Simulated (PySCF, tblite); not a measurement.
# C₄H₈GeN₂Se: geometry, infrared bands and NMR shifts

Wanted: the infrared bands and NMR shifts of C₄H₈GeN₂Se (`Cc1c[n]([GeH2][SeH])cn1`), by calculation.

The runs use tblite 0.8.0 and PySCF 2.14.0, with density-fitted response routines of our own; the level of theory stands in each step. All values are computed, except where a source is named. Atoms count from 0, in the outputs and in this text.

## (1) The starting structure

16 atoms, charge 0, multiplicity 1; geometry from: force field or distance geometry start.

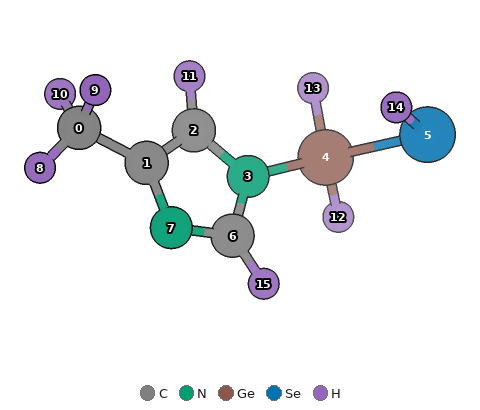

As it starts; carbon grey, nitrogen teal, germanium brown, selenium blue, hydrogen purple, atoms numbered.

## (2) Geometry optimisation with GFN2-xTB

The job: settings as JSON, then the geometry in Å.

```
{"job": {"kind": "relax", "xc": "GFN2-xTB", "basis": "xTB"}, "charge": 0, "multiplicity": 1}
C      2.932000    -0.075600     0.243600
C      1.503700    -0.176400    -0.266500
C      0.385700    -0.195500     0.550300
N     -0.725500    -0.292100    -0.226500
Ge    -2.490400    -0.358300     0.407000
Se    -3.489100     1.766800     0.020400
C     -0.266200    -0.350800    -1.483500
N      1.078700    -0.278800    -1.511500
H      3.630700    -0.497500    -0.473200
H      3.112900     0.985800     0.515900
H      2.919600    -0.637700     1.207600
H      0.379900    -0.126200     1.641200
H     -3.292400    -1.507000    -0.199800
H     -2.527400    -0.570800     1.948700
H     -2.290600     2.764700    -0.018300
H     -0.869200    -0.441600    -2.366700
```

On the command line:

```
$ OMP_NUM_THREADS=1 python probes_run.py task.json out
```

This one command runs all jobs of the session in turn.

What it wrote:

```text
step      E/eV     max force
  0    -642.55323    2.740
  1    -642.75971    1.080
  2    -642.82124    0.812
  3    -642.88370    0.582
  4    -642.89964    0.473
  5    -642.94670    0.558
  6    -642.97681    0.684
  7    -642.99847    0.340
  8    -643.01135    0.279
  9    -643.02140    0.248
 10    -643.02988    0.209
 11    -643.03606    0.165
 12    -643.03977    0.121
 13    -643.04242    0.138
 14    -643.04449    0.117
 15    -643.04630    0.118
 16    -643.04804    0.101
 17    -643.04943    0.110
 18    -643.05030    0.090
 19    -643.05091    0.070
 20    -643.05160    0.067
 21    -643.05260    0.100
 22    -643.05384    0.136
 23    -643.05493    0.115
 24    -643.05559    0.061
 25    -643.05598    0.045
 26    -643.05633    0.053
 27    -643.05674    0.072
 28    -643.05720    0.068
 29    -643.05766    0.056
 30    -643.05808    0.054
 31    -643.05845    0.049
 32    -643.05882    0.056
 33    -643.05918    0.050
 34    -643.05952    0.044
 35    -643.05979    0.041
 36    -643.06000    0.041
 37    -643.06019    0.040
 38    -643.06037    0.041
 39    -643.06053    0.036
 40    -643.06067    0.028
 41    -643.06077    0.024
 42    -643.06085    0.018
 43    -643.06090    0.015
 44    -643.06095    0.014
 45    -643.06099    0.019
 46    -643.06102    0.018
 47    -643.06105    0.013
 48    -643.06107    0.014
 49    -643.06110    0.014
 50    -643.06113    0.021
 51    -643.06117    0.025
 52    -643.06122    0.021
 53    -643.06127    0.017
 54    -643.06131    0.015
 55    -643.06134    0.012
 56    -643.06136    0.013
 57    -643.06139    0.013
 58    -643.06142    0.013
 59    -643.06144    0.013
 60    -643.06146    0.013
 61    -643.06148    0.013
 62    -643.06151    0.015
 63    -643.06154    0.015
 64    -643.06156    0.012
 65    -643.06159    0.012
 66    -643.06162    0.013
 67    -643.06164    0.011
 68    -643.06167    0.012
 69    -643.06169    0.013
 70    -643.06172    0.019
 71    -643.06176    0.019
 72    -643.06180    0.014
 73    -643.06184    0.015
 74    -643.06187    0.018
 75    -643.06191    0.021
 76    -643.06199    0.034
 77    -643.06212    0.045
 78    -643.06227    0.042
 79    -643.06238    0.024
 80    -643.06246    0.025
 81    -643.06248    0.035
 82    -643.06254    0.018
 83    -643.06258    0.015
 84    -643.06263    0.012
 85    -643.06266    0.013
 86    -643.06270    0.017
 87    -643.06273    0.016
 88    -643.06277    0.015
 89    -643.06279    0.017
 90    -643.06282    0.015
 91    -643.06285    0.014
 92    -643.06287    0.016
 93    -643.06291    0.018
 94    -643.06295    0.018
 95    -643.06299    0.016
 96    -643.06303    0.014
 97    -643.06306    0.014
 98    -643.06309    0.014
 99    -643.06313    0.019
100    -643.06319    0.026
101    -643.06331    0.040
102    -643.06342    0.053
103    -643.06360    0.059
104    -643.06381    0.035
105    -643.06404    0.031
106    -643.06414    0.036
107    -643.06437    0.053
108    -643.06472    0.054
109    -643.06521    0.046
110    -643.06533    0.051
111    -643.06551    0.030
112    -643.06562    0.022
113    -643.06578    0.029
114    -643.06584    0.031
115    -643.06597    0.033
116    -643.06605    0.025
117    -643.06611    0.019
118    -643.06615    0.022
119    -643.06623    0.025
120    -643.06634    0.030
121    -643.06646    0.024
122    -643.06640    0.069
123    -643.06657    0.014
124    -643.06660    0.013
125    -643.06665    0.018
126    -643.06668    0.017
127    -643.06674    0.014
128    -643.06677    0.013
129    -643.06680    0.015
130    -643.06686    0.019
131    -643.06695    0.032
132    -643.06706    0.034
133    -643.06703    0.060
134    -643.06720    0.014
135    -643.06725    0.013
136    -643.06733    0.022
137    -643.06740    0.029
138    -643.06754    0.034
139    -643.06771    0.031
140    -643.06753    0.101
141    -643.06785    0.017
142    -643.06790    0.012
143    -643.06794    0.045
144    -643.06799    0.014
145    -643.06801    0.011
146    -643.06812    0.020
147    -643.06817    0.014
148    -643.06825    0.023
149    -643.06837    0.020
150    -643.06847    0.046
151    -643.06844    0.057
152    -643.06863    0.052
153    -643.06871    0.018
154    -643.06879    0.013
155    -643.06885    0.020
156    -643.06889    0.018
157    -643.06894    0.008
```

Step by step: (not every step is listed)

| step | energy from step 0 (eV) | largest force (eV/Å) |
| --- | --- | --- |
| 0 | 0.0000 | 2.7399 |
| 1 | -0.2065 | 1.0800 |
| 2 | -0.2680 | 0.8120 |
| 3 | -0.3305 | 0.5820 |
| 4 | -0.3464 | 0.4725 |
| 5 | -0.3935 | 0.5577 |
| 6 | -0.4236 | 0.6843 |
| 7 | -0.4452 | 0.3398 |
| 8 | -0.4581 | 0.2793 |
| 22 | -0.5006 | 0.1360 |
| 36 | -0.5068 | 0.0414 |
| 50 | -0.5079 | 0.0213 |
| 64 | -0.5083 | 0.0117 |
| 78 | -0.5090 | 0.0421 |
| 92 | -0.5096 | 0.0158 |
| 106 | -0.5109 | 0.0358 |
| 120 | -0.5131 | 0.0300 |
| 134 | -0.5140 | 0.0142 |
| 148 | -0.5150 | 0.0226 |
| 152 | -0.5154 | 0.0518 |
| 153 | -0.5155 | 0.0178 |
| 154 | -0.5156 | 0.0134 |
| 155 | -0.5156 | 0.0199 |
| 156 | -0.5157 | 0.0176 |
| 157 | -0.5157 | 0.0081 |

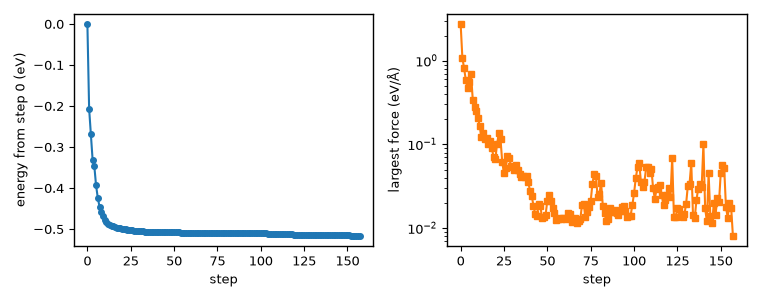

Energy and largest force along the relaxation.

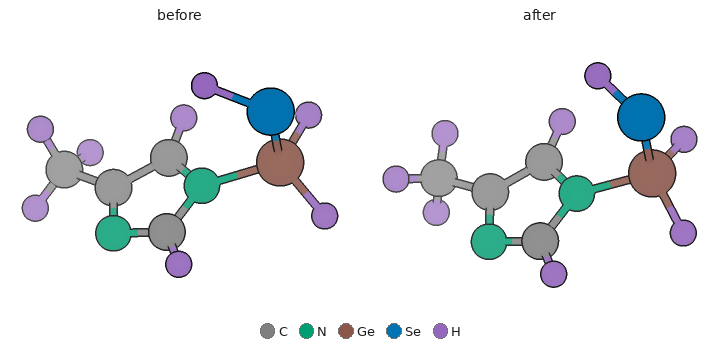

Before and after, at one scale.

Close pairs (by a distance rule), those that changed most:

```csv
bond,before (Å),after (Å),change (Å)
Se5–H14,1.560,1.442,-0.118
Ge4–Se5,2.380,2.324,-0.055
C6–N7,1.347,1.296,-0.051
C1–N7,1.320,1.368,+0.049
Ge4–H13,1.557,1.510,-0.047
C0–C1,1.520,1.487,-0.033
N3–Ge4,1.876,1.846,-0.030
C0–H10,1.116,1.087,-0.029
```

The final coordinates are the input of the step that follows.

## (3) Vibrational analysis with GFN2-xTB

The job: settings as JSON, then the geometry in Å.

```
{"job": {"kind": "ir", "xc": "GFN2-xTB", "basis": "xTB"}, "charge": 0, "multiplicity": 1}
C      2.896620    -0.045890     0.221589
C      1.463883    -0.155480    -0.161086
C      0.351631    -0.129052     0.626638
N     -0.738458    -0.293573    -0.201804
Ge    -2.519835    -0.289418     0.282165
Se    -3.423866     1.838700     0.044416
C     -0.211388    -0.399252    -1.453508
N      1.082192    -0.326099    -1.463694
H      3.397268    -1.001256     0.070113
H      3.390547     0.692926    -0.405474
H      2.988463     0.242430     1.265445
H      0.228310    -0.019109     1.688144
H     -3.204768    -1.239272    -0.662434
H     -2.535026    -0.807718     1.700323
H     -2.344658     2.473187     0.760359
H     -0.828515    -0.532178    -2.322602
```

What it wrote:

```text
mode    cm-1     km/mol
  1      12.6      0.52
  2      41.7      0.84
  3      51.6      0.68
  4      88.6     16.00
  5     132.1      0.69
  6     143.7      8.38
  7     256.2     12.31
  8     276.1      3.00
  9     299.6     32.10
 10     332.7     24.19
 11     386.5     36.23
 12     563.4     57.90
 13     598.0      5.17
 14     625.4    156.06
 15     643.4      6.41
 16     674.2    264.68
 17     690.2      5.19
 18     736.4      4.72
 19     768.8    301.63
 20     791.7      7.13
 21     945.0     11.91
 22     988.8      2.11
 23    1014.2     44.52
 24    1035.6      9.84
 25    1077.5     38.60
 26    1151.9     21.44
 27    1264.9     33.54
 28    1291.3    159.40
 29    1347.0     38.01
 30    1395.5     10.22
 31    1464.4      2.60
 32    1478.6      5.14
 33    1499.2    128.81
 34    1586.8     38.43
 35    1888.8    222.30
 36    1973.2    301.32
 37    2038.4    386.86
 38    3009.9     22.78
 39    3034.4     18.90
 40    3044.3     26.96
 41    3121.9     26.47
 42    3130.0     21.25
```

The strongest bands and the atoms that carry them (share of the mass-weighted mode):

```csv
cm⁻¹,km/mol,atoms
625,156.1,"H13 72 %, H14 13 %"
674,264.7,"H12 52 %, H14 22 %, H13 16 %"
769,301.6,"H12 52 %, H13 44 %"
1291,159.4,"N3 29 %, C1 21 %, C6 20 %"
1499,128.8,"C6 48 %, N7 30 %, C1 10 %"
1889,222.3,"H13 78 %, H12 21 %"
1973,301.3,"H12 76 %, H13 20 %"
2038,386.9,H14 97 %
```

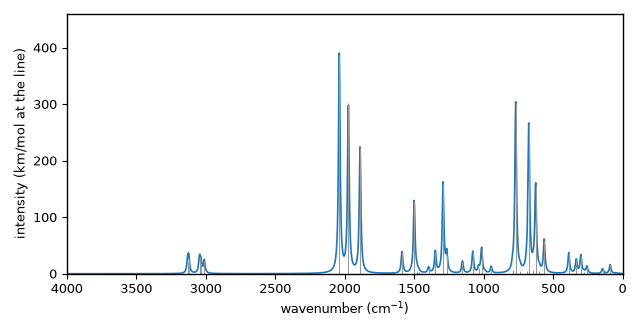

The infrared spectrum from these modes, unscaled. Lines are broadened to a width of 14 cm⁻¹ (Lorentzian).

## (4) NMR shieldings: PBE0/pcSseg-1

The job, as its differences from that of step 3:

```diff
@@ -1,2 +1,2 @@
-{"job": {"kind": "ir", "xc": "GFN2-xTB", "basis": "xTB"}, "charge": 0, "multiplicity": 1}
+{"job": {"kind": "nmr", "xc": "PBE0", "basis": "pcSseg-1"}, "charge": 0, "multiplicity": 1}
 C      2.896620    -0.045890     0.221589
```

Level: GIAO PBE0/pcSseg-1 NMR shielding, non-relativistic, gas phase.

What it wrote:

```text
coarse grid: 65488 points
cycle   1  E = -4743.8652797870  dE = -2.933e-01  |g| = 1.153e+00  |ddm| = 4.017e+00
cycle   2  E = -4743.7682402678  dE =  9.704e-02  |g| = 1.191e+00  |ddm| = 1.539e+00
cycle   3  E = -4743.9429163087  dE = -1.747e-01  |g| = 3.659e-01  |ddm| = 1.210e+00
cycle   4  E = -4743.9689468218  dE = -2.603e-02  |g| = 1.309e-01  |ddm| = 3.745e-01
cycle   5  E = -4743.9720642949  dE = -3.117e-03  |g| = 2.854e-02  |ddm| = 1.109e-01
cycle   6  E = -4743.9721991294  dE = -1.348e-04  |g| = 7.621e-03  |ddm| = 2.364e-02
cycle   7  E = -4743.9722102196  dE = -1.109e-05  |g| = 2.498e-03  |ddm| = 6.808e-03
cycle   8  E = -4743.9722112832  dE = -1.064e-06  |g| = 4.800e-04  |ddm| = 2.014e-03
final grid: 135904 points
cycle   9  E = -4743.9722186158  dE =  8.013e-09  |g| = 6.995e-04  |ddm| = 2.079e-03
cycle  10  E = -4743.9722184525  dE =  1.633e-07  |g| = 1.102e-03  |ddm| = 1.796e-03
cycle  11  E = -4743.9722187227  dE = -2.702e-07  |g| = 1.662e-04  |ddm| = 1.124e-03
cycle  12  E = -4743.9722187287  dE = -6.045e-09  |g| = 2.342e-05  |ddm| = 1.474e-04
cycle  13  E = -4743.9722187288  dE = -1.110e-10  |g| = 6.877e-06  |ddm| = 2.411e-05
converged SCF energy = -4743.9722187288

GIAO shielding tensors (ppm)
atom      isotropic    diamagn.    paramagn.     s11        s22        s33       span
  0 C      170.434     245.336     -74.902    159.328    163.292    188.684     29.356
  1 C       40.352     264.093    -223.741    -35.784     34.113    122.728    158.512
  2 C       67.156     255.679    -188.523    -11.396     82.623    130.240    141.637
  3 N       77.895     337.676    -259.781    -13.359     62.672    184.372    197.731
  4 Ge    1382.748    2754.596   -1371.848   1258.451   1423.939   1465.853    207.402
  5 Se    2138.179    3000.063    -861.884   1891.366   2101.318   2421.854    530.488
  6 C       43.795     252.624    -208.829    -30.491     55.766    106.110    136.600
  7 N      -48.428     334.289    -382.717   -256.854   -111.570    223.140    479.993
  8 H       29.194      27.557       1.638     25.056     26.653     35.875     10.819
  9 H       29.124      28.026       1.098     24.606     27.353     35.414     10.808
 10 H       29.627      29.396       0.232     24.453     29.416     35.013     10.560
 11 H       25.165      35.517     -10.352     21.460     24.248     29.785      8.325
 12 H       26.016      27.801      -1.785     19.063     21.053     37.932     18.868
 13 H       25.678      28.305      -2.627     18.133     21.296     37.606     19.473
 14 H       31.053      30.932       0.120     20.152     27.401     45.605     25.453
 15 H       24.335      31.891      -7.556     19.601     24.404     28.999      9.398
```

Run time: 55 s. Hardware: 1 thread of Arm Neoverse V2, shared host; peak memory 0.95 GiB.

The references, computed at this level on geometries of the same kind, shield at (ppm): 1H TMS 31.72, 13C TMS 186.9, 15N NH3 267.7, 77Se Me2Se 1758, 73Ge GeMe4 1331. Their shielding less the atom's gives the shift. The references are single molecules in the gas phase, so shifts against H2O, NH3, PH3, H3PO4 or CFCl3 are not on the usual liquid scales and can be off by tens of ppm. Atoms listed in one row are averaged.

```
      atoms                                              environment  σ (ppm)  δ (ppm)
         C1      substituted aromatic carbon next to a ring nitrogen     40.4    146.6
         C6                 aromatic CH between two ring heteroatoms     43.8    143.1
         C2                      aromatic CH next to a ring nitrogen     67.2    119.8
         C0                        methyl carbon on an aromatic ring    170.4     16.5
        H15  hydrogen on an aromatic CH between two ring heteroatoms    24.33     7.38
        H11       hydrogen on an aromatic CH next to a ring nitrogen    25.16     6.55
   H12, H13                  hydrogen on a germanium bonded to N, Se    25.85     5.87
H8, H9, H10          hydrogen on a methyl carbon on an aromatic ring    29.32     2.40
        H14                      hydrogen on a selenium bonded to Ge    31.05     0.66
         N7                       pyridine-type nitrogen of an azole    -48.4    316.2
         N3                               pyrrole-type ring nitrogen     77.9    189.8
        Ge4                           germanium bonded to N, Se, 2 H     1383      -52
        Se5                                 selenium bonded to Ge, H     2138     -380
```

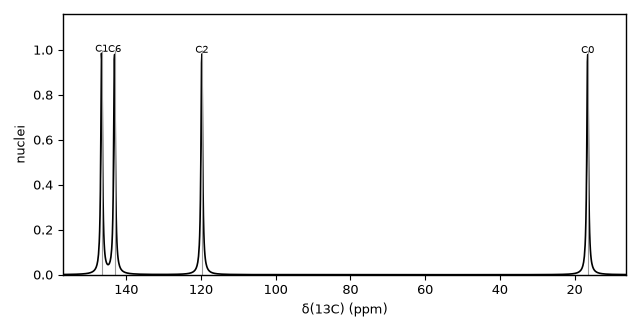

13C lines at the computed shifts, without couplings. Lines are broadened to a width of 0.52 ppm (Lorentzian).

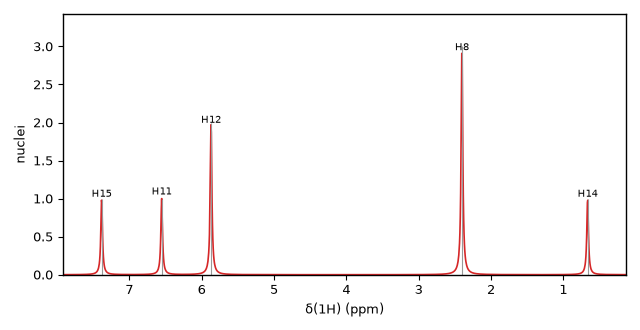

1H lines at the computed shifts, without couplings. Lines are broadened to a width of 0.03 ppm (Lorentzian).

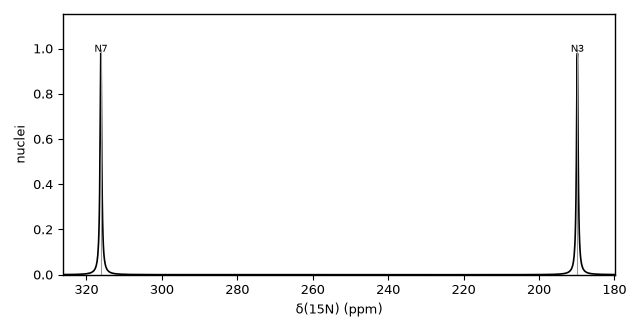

15N lines at the computed shifts, without couplings. Lines are broadened to a width of 0.51 ppm (Lorentzian).

Charges from the same density, by scheme (e):

| atoms | Mulliken | IAO | Hirshfeld | ESP fit |
| --- | --- | --- | --- | --- |
| C0 | -0.12 | -0.43 | -0.12 | -0.78 |
| C1 | -0.15 | 0.07 | 0.02 | 0.57 |
| C2 | 0.12 | -0.16 | -0.06 | -0.42 |
| N3 | -0.79 | -0.33 | -0.12 | -0.05 |
| Ge4 | 0.64 | 0.65 | 0.37 | 0.15 |
| Se5 | -0.34 | -0.20 | -0.08 | -0.21 |
| C6 | 0.33 | 0.04 | 0.03 | 0.08 |
| N7 | -0.42 | -0.34 | -0.21 | -0.56 |

Mulliken charges:

C0 -0.12; C1 -0.15; C2 0.12; N3 -0.79; Ge4 0.64; Se5 -0.34; C6 0.33; N7 -0.42; H8 0.13; H9 0.13; H10 0.11; H11 0.08; H12 0.03; H13 0.02; H14 0.14; H15 0.09

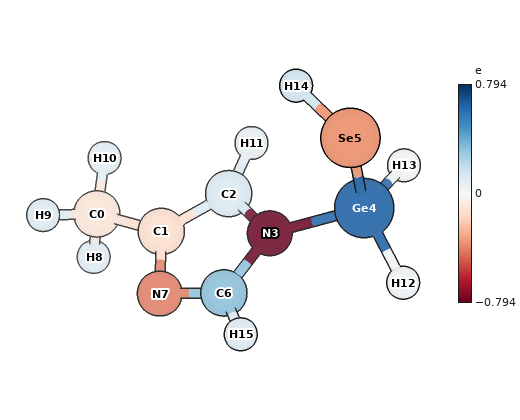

Mulliken charges, as colours on the atoms.

Mayer bond orders: C0–C1 1.08, C1–C2 1.54, C2–N3 1.08, N3–Ge4 0.68, Ge4–Se5 1.02, N3–C6 1.15, C6–N7 1.65, N7–C1 1.31.

Ring of atoms C1, C2, N3, C6, N7: NICS(0) -12.0, NICS(1) -11.0, NICS(1)zz -28.6 ppm (means of both faces).

## (5) Results

```
                                                              quantity                             value
                             strongest single infrared mode (GFN2-xTB)             2038 cm⁻¹, 387 km/mol
                                          zero-point energy (GFN2-xTB)                     67.0 kcal/mol
                                13C shifts against TMS (PBE0/pcSseg-1)     146.6, 143.1, 119.8, 16.5 ppm
1H shifts against TMS (PBE0/pcSseg-1, means over atoms taken as alike)  7.38, 6.55, 5.87, 2.40, 0.66 ppm
                                15N shifts against NH3 (PBE0/pcSseg-1)                  316.2, 189.8 ppm
                             73Ge shifts against GeMe4 (PBE0/pcSseg-1)                           -52 ppm
                             77Se shifts against Me2Se (PBE0/pcSseg-1)                          -380 ppm
```

What this shows: The optimisation took 157 steps and gained 0.516 eV; among the close pairs (by a distance rule), Se5–H14 changed most, from 1.560 to 1.442 Å. All 42 modes are real, so the xTB geometry is a minimum. The strongest single mode, at 2038 cm⁻¹, moves mainly H14. Unscaled tight-binding wavenumbers are off by several per cent, some by more. Its intensities can rank the bands wrongly. At PBE0/pcSseg-1: Shielding is most anisotropic at Se5 (span 530 ppm, paramagnetic term -862 ppm). NICS(1)zz of -29 ppm above the planar ring from C1 marks a diatropic (aromatic) ring current. Spin-orbit coupling is left out, which matters for shieldings and couplings at and beside the heavy atoms.
